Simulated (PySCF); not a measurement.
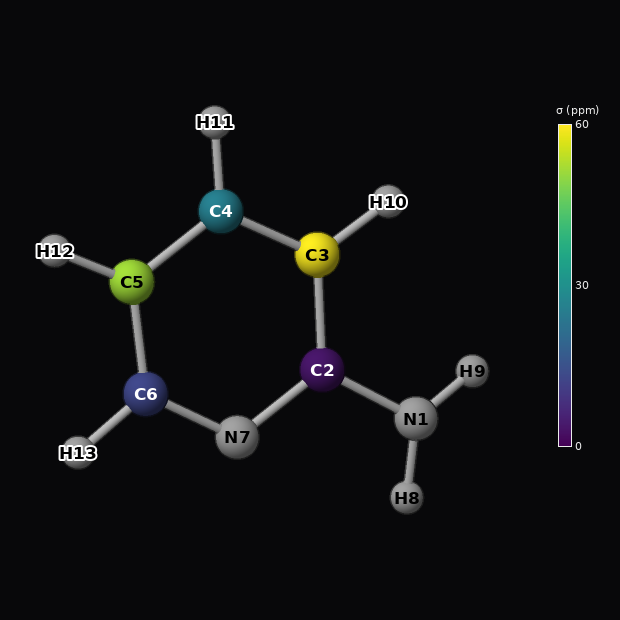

Atoms are coloured by their isotropic NMR shieldings (C only, the others grey). The computed structure is the end point of a PBE0-D3(BJ)/def2-SVP optimisation. No frequency run is at hand to confirm it as a minimum. Level of theory: GIAO WP04/pcSseg-2 NMR shielding, non-relativistic, gas phase (PySCF 2.14.0).

Give the isotropic NMR shieldings of the C atoms atom by atom.

```json
{"atom": "C2", "σ (ppm)": "3.7"}
{"atom": "C3", "σ (ppm)": "59.1"}
{"atom": "C4", "σ (ppm)": "25.7"}
{"atom": "C5", "σ (ppm)": "51.4"}
{"atom": "C6", "σ (ppm)": "12.8"}
```

Timing: the WP04/pcSseg-2 NMR shielding run behind this (13 atoms in its input) took 51 s of wall time on one thread (processor not recorded).
